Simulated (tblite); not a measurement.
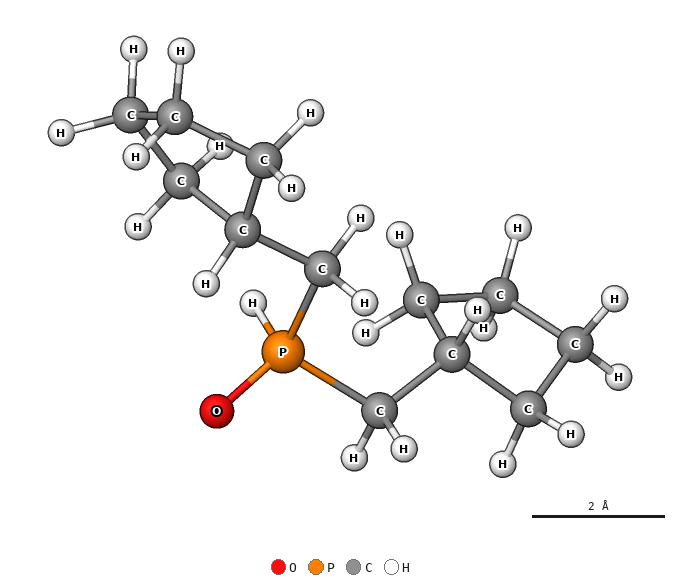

**Figure 1.** The structure as given in the input (ball-and-stick view, seen at a tilt). Bond lengths as drawn: C–C 1.52 to 1.54 Å, C–H 1.09 to 1.10 Å, C–P 1.83 Å, H–P 1.39 Å and O–P 1.47 Å.

# Frequency calculation, with input and output: C12H23OP

The run: frequency calculation of C12H23OP (bis(cyclopentylmethyl)phosphine oxide). Method and program: GFN2-xTB harmonic vibrations, gas phase (tblite 0.8.0).

Input file
```
{"job": {"kind": "ir", "xc": "GFN2-xTB", "basis": "xTB"}, "charge": 0, "multiplicity": 1}
O      0.890829    -2.542745    -1.113623
P      0.190277    -1.422155    -0.479968
C     -1.565907    -1.317203    -0.989038
C     -2.376973    -0.187064    -0.377885
C     -3.843920    -0.203180    -0.817100
C     -4.525268     0.671775     0.229510
C     -3.848876     0.266983     1.544374
C     -2.452927    -0.255991     1.155441
C      0.958483     0.209475    -0.806338
C      2.458038     0.070426    -0.600535
C      2.826708    -0.280365     0.843326
C      4.275687     0.202929     1.028917
C      4.613560     1.023714    -0.227667
C      3.262658     1.341230    -0.864769
H      0.143996    -1.509243     0.909870
H     -2.005499    -2.290614    -0.745887
H     -1.544240    -1.242207    -2.082564
H     -1.939362     0.770705    -0.675680
H     -4.232347    -1.222005    -0.764347
H     -3.980658     0.167074    -1.832522
H     -5.603633     0.525127     0.259159
H     -4.330336     1.723200     0.012028
H     -3.788518     1.106117     2.236023
H     -4.422691    -0.521660     2.030934
H     -1.661037     0.333708     1.616202
H     -2.332931    -1.289892     1.482702
H      0.739420     0.464829    -1.848751
H      0.538252     0.979239    -0.158470
H      2.815376    -0.726629    -1.260064
H      2.162162     0.250216     1.529133
H      2.718013    -1.349403     1.026900
H      4.962350    -0.635021     1.138675
H      4.361555     0.816283     1.925702
H      5.180728     1.922776     0.009194
H      5.206227     0.422660    -0.918109
H      2.793625     2.186273    -0.356131
H      3.345266     1.577058    -1.924705
```

The first line tells a small driver script what to run in tblite; the rest is the geometry in Å.

Run as:
```bash
OMP_NUM_THREADS=1 python <driver script> task.json out
```

Output
```
mode    cm-1     km/mol
  1       9.9      0.54
  2      21.6      0.14
  3      47.6      0.09
  4      51.7      0.98
  5      62.5      0.03
  6      80.3      1.98
  7     103.6      1.44
  8     112.2      2.65
  9     174.0      0.34
 10     184.6      2.02
 11     239.0      0.61
 12     270.4      8.24
 13     290.2      1.27
 14     312.6     10.75
 15     376.5     16.62
 16     431.9      1.18
 17     439.9      9.40
 18     547.9      1.01
 19     556.2      3.39
 20     609.8      0.86
 21     616.6      0.70
 22     693.9      7.44
 23     737.4     14.41
 24     793.6     52.61
 25     802.5     24.32
 26     816.1     13.38
 27     819.8     27.48
 28     847.3      1.45
 29     855.2      1.26
 30     892.1     74.52
 31     906.1      9.09
 32     916.9     19.80
 33     949.2     13.65
 34     963.1      2.21
 35     965.9      7.34
 36     987.0     16.09
 37     992.8     10.16
 38    1007.0      3.89
 39    1010.5      7.66
 40    1019.7      5.29
 41    1029.8      2.43
 42    1063.2      6.11
 43    1067.3      0.21
 44    1092.8      1.88
 45    1102.9      0.06
 46    1118.3      2.77
 47    1124.8      4.13
 48    1135.8      6.64
 49    1141.7      2.74
 50    1177.4      3.57
 51    1179.9      9.63
 52    1187.5      0.73
 53    1193.6      0.34
 54    1202.7      4.21
 55    1208.3      3.30
 56    1220.3      0.61
 57    1224.2      7.14
 58    1237.7      6.90
 59    1242.2      0.59
 60    1272.6    195.83
 61    1279.6     20.28
 62    1283.9      1.23
 63    1291.4     22.84
 64    1295.6     23.83
 65    1309.6      0.64
 66    1312.4      3.54
 67    1320.4      2.23
 68    1320.5      0.21
 69    1322.1      0.74
 70    1323.5      0.93
 71    1345.7      3.14
 72    1350.5      4.29
 73    1427.2      1.87
 74    1434.1      2.44
 75    1481.1      0.08
 76    1484.0      0.06
 77    1489.3      0.31
 78    1490.4      0.26
 79    1494.7      0.16
 80    1496.6      0.24
 81    1511.3      0.01
 82    1511.8      0.39
 83    2289.7    198.94
 84    2913.6     10.05
 85    2923.1     22.70
 86    2930.6      8.71
 87    2938.3     29.45
 88    2945.8      2.55
 89    2959.4     14.93
 90    2969.7      2.55
 91    2972.3      2.39
 92    2974.7     53.17
 93    2977.4     17.42
 94    2984.3      3.63
 95    2984.9     19.97
 96    2994.7     29.11
 97    2997.7     38.10
 98    2999.8     63.10
 99    3000.5    100.17
100    3005.9     62.82
101    3007.6     69.32
102    3011.3     82.71
103    3011.6     81.37
104    3015.9     69.47
105    3016.3     35.68
```

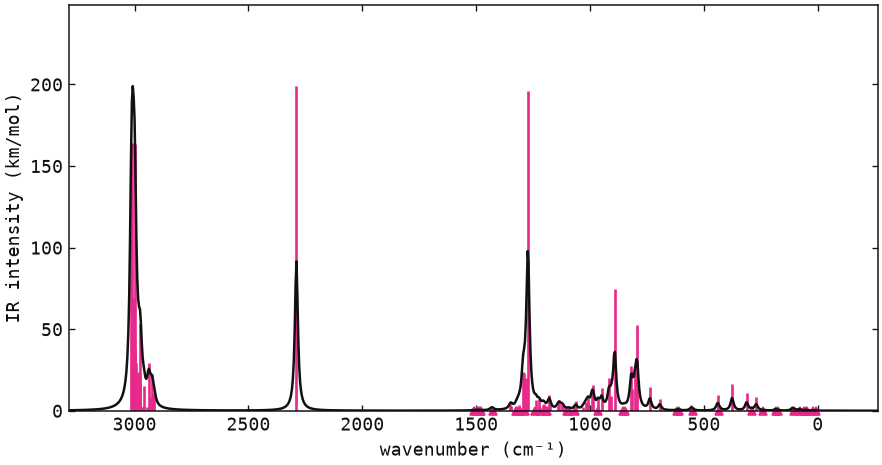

**Figure 2.** Harmonic infrared spectrum, unscaled: sticks (degenerate modes added up, dark ones marked on the axis) with a Lorentzian envelope of 16 cm⁻¹ full width, scaled to the tallest stick. 105 modes from 10 to 3016 cm⁻¹, none imaginary. The strongest line is at 2290 cm⁻¹ (199 km/mol).

Results in brief

| quantity | value |
| --- | --- |
| outcome | converged |
| total energy | −1200.1265 eV |
| zero-point energy | 206.0560 kcal/mol |
| hardware | 1 CPU thread, shared host |
| wall time | 2.9 s |
| peak memory | 0.19 GiB |

Hardware used: one thread of Arm Neoverse V2. The machine was shared with other jobs.
